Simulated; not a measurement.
## C3H10Si2: molecular dynamics

C3H10Si2, set up with RKS r2SCAN, rpa/def2-SVP.

The geometry comes from this level: PBE0-D4/def2-TZVP.

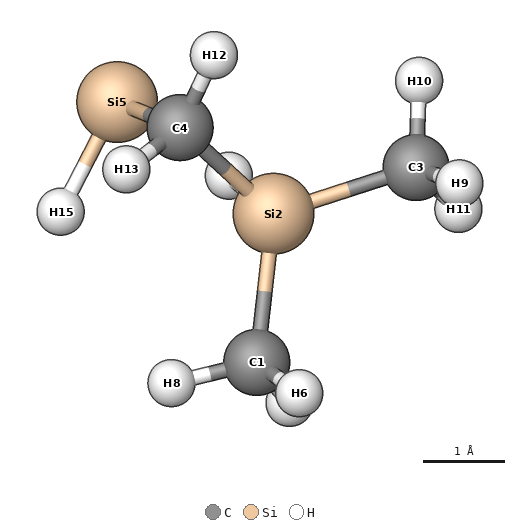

Fig. 1: The starting structure (ball-and-stick view, seen on its broad side; atoms are numbered from 1 in the order of the input).

Input file:
```yaml
crystal:
  periodic: [false, false, false]
  atoms:
    - {symbol: C, position_ang: [-1.599694, 0.021704, 0.874465]}
    - {symbol: Si, position_ang: [0.042118, -0.115008, 0.013381]}
    - {symbol: C, position_ang: [1.064373, -1.585951, 0.524939]}
    - {symbol: C, position_ang: [0.932671, 1.421650, -0.410294]}
    - {symbol: Si, position_ang: [0.326455, 1.009083, -2.232937]}
    - {symbol: H, position_ang: [-1.451708, 0.101464, 1.955212]}
    - {symbol: H, position_ang: [-2.221410, -0.855352, 0.681878]}
    - {symbol: H, position_ang: [-2.135222, 0.907397, 0.529300]}
    - {symbol: H, position_ang: [1.396765, -1.472177, 1.560384]}
    - {symbol: H, position_ang: [1.950407, -1.671215, -0.107765]}
    - {symbol: H, position_ang: [0.495789, -2.515487, 0.449099]}
    - {symbol: H, position_ang: [2.015245, 1.400872, -0.304709]}
    - {symbol: H, position_ang: [0.508155, 2.336463, -0.002452]}
    - {symbol: H, position_ang: [-0.243262, -0.512536, -1.542191]}
    - {symbol: H, position_ang: [-1.102580, 1.478392, -1.958907]}
basis:
  gaussian: {orbitals: def2-SVP}
hamiltonian: {xc: {name: r2SCAN}}
correlation: {method: rpa}
md: {timestep: 0.5 fs, n_steps: 20, ensemble: nvt_nose_hoover, temperature: 500, initial_velocities: maxwell_boltzmann, seed: 665}
```

Hardware: 4 threads of Intel Xeon, 15 GiB of memory available, shared host.

Command:
```bash
dft run in.yaml --threads 4 --pin off --events-out ev --progress --plain --max-ram 10444MiB
```

The program's output:
```
Error: forces are implemented only for Hartree–Fock and Kohn–Sham states of molecules, for MP2, coupled cluster and FCI on these and for active spaces without a correction or with SC-NEVPT2: ask for no forces
```

Outcome:

```tsv
quantity	value
outcome	refused by the program
```

What went wrong:

The program refused the input: “forces are implemented only for Hartree–Fock and Kohn–Sham states of molecules, for MP2, coupled cluster and FCI on these and for active spaces without a correction or with SC-NEVPT2: ask for no forces”

Cost: the run behind this (15 atoms in its input) lasted 0.05 s of wall time on 4 threads of Intel Xeon 6975P-C. The machine was shared with other jobs. The program was a development build.
